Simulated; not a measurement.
**SiH₄ (singlet): trial inputs and their diagnosis at scale of all distances = 1.288**

2 inputs are run for SiH₄ (singlet) as typed; the log has to tell whether the result can be used and what must change.

Program: an electronic-structure code, Gaussian basis. Level of theory: the settings change from run to run. These are calculated values, not measurements.

17 further runs of the same task are left out: 1 for a known fault of the program, 12 that didn't finish, 4 set aside as unsound or not needed.

### Step 1. The system

The geometry derives from a PBE0/def2-TZVP stationary point (not a proven minimum). All distances are scaled together.

5 atoms, charge 0, spin multiplicity 1.

Atoms are counted from 1 here; the program's logs count them from 0.

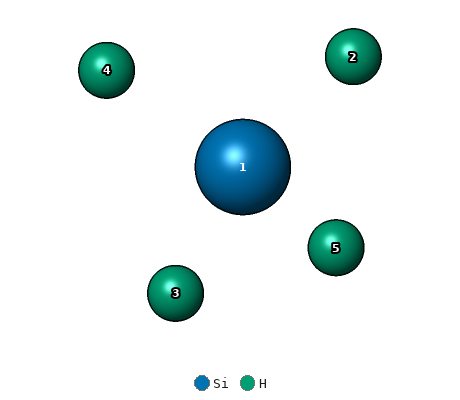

The geometry (silicon blue, hydrogen teal); atoms are numbered from 1 in the order of the file.

Geometry (Å):

```xyz
5
charge 0, multiplicity 1
Si    0.0000    0.0000    0.0000
H     1.1023    1.1061    1.1036
H    -1.1071   -1.1005    1.1044
H    -1.1009    1.1019   -1.1092
H     1.1057   -1.1075   -1.0988
```

### Step 2. Attempt 1

Contents of in.yaml:

```yaml
crystal:
  periodic: [false, false, false]
  atoms:
    - {symbol: Si, position_ang: [0.000000, 0.000000, 0.000000]}
    - {symbol: H, position_ang: [1.102335, 1.106064, 1.103598]}
    - {symbol: H, position_ang: [-1.107102, -1.100498, 1.104390]}
    - {symbol: H, position_ang: [-1.100893, 1.101929, -1.109160]}
    - {symbol: H, position_ang: [1.105659, -1.107494, -1.098827]}
basis:
  gaussian: {orbitals: STO-3G}
correlation: {method: fic_mrcisd_q, electrons: outside_noble_gas, active_space: {window: {electrons: 2, orbitals: 2}, places: [1, 2]}}
scf: {lower_state_search: light}
```

Started as:

```console
dft run in.yaml --threads 1 --pin off --events-out ev --progress --plain --max-ram 2393MiB
```

What it wrote:

```text
Error: invalid value for `correlation.active_space`: name one of window, places and ras
```

Wall time 0.03 s (1 thread of Intel Xeon Platinum 8488C, shared host).

**Diagnosis.** The run was refused. The active space is defined twice. To mend it, keep one definition.

### Step 3. Attempt 2

Contents of in.yaml:

```yaml
crystal:
  periodic: [false, false, false]
  atoms:
    - {symbol: Si, position_ang: [0.000000, 0.000000, 0.000000]}
    - {symbol: H, position_ang: [1.102335, 1.106064, 1.103598]}
    - {symbol: H, position_ang: [-1.107102, -1.100498, 1.104390]}
    - {symbol: H, position_ang: [-1.100893, 1.101929, -1.109160]}
    - {symbol: H, position_ang: [1.105659, -1.107494, -1.098827]}
basis:
  gaussian: {orbitals: 6-31G}
correlation: {method: fic_mrcisd_q, electrons: valence, active_space: {window: {electrons: 2, orbitals: 2}, states: [{multiplicity: 1, weights: [1, 1]}], root: 2}}
```

Launched as before.

What it wrote:

```text
Error: the active space averages no state 2, counted from zero
```

It took 0.03 s on 1 thread of Intel Xeon Platinum 8488C, shared host.

**Diagnosis.** The run was refused. The root asked for lies beyond the states averaged. Fix: average more states or name a lower root.

### Step 4. Summary

```
attempt                 level    ended                                               cause    time
      1  MRCISD+Q(2,2)/STO-3G  refused                   the active space is defined twice  0.03 s
      2   MRCISD+Q(2,2)/6-31G  refused  the root asked for lies beyond the states averaged  0.03 s
```

2 refused.
